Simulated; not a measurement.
# Layer-resolved density of states of Cs/Co(0001)

The density of states of Cs/Co(0001), projected onto the atoms of each layer (PBE, 6 × 6 k-points in the plane). Symbols along the top name the layers, the dashed line is the Fermi level. The brightest or darkest 1 % of values share one colour.

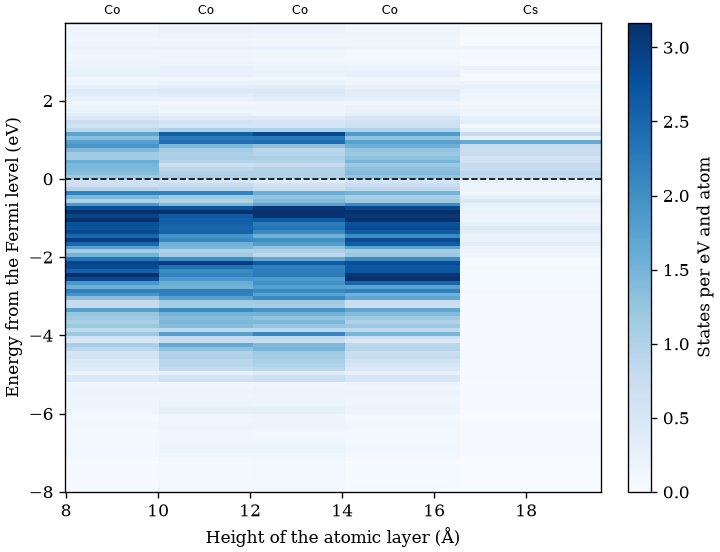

Within 1 eV of the Fermi level the Co layers at 9.0 and 15.0 Å have the most states, 1.64 per eV and atom, and the Cs layer at 18.1 Å (one atom a cell, where full layers have four) the fewest, 0.54. There is one Cs atom to 21.8 Å² of surface. Cs sits on the upper face alone, in fcc hollows; whether it would rather sit elsewhere isn't told here. The lower face is bare.

Values given without a source come from calculations.

Cost of the run (relaxation of atoms and DOS, PBE, spin-polarised, CsCo16, 17 atoms, k-mesh 6×6×1, cutoff 420 eV): 7.6 min of wall time on 4 threads of Arm Neoverse V1, shared host.
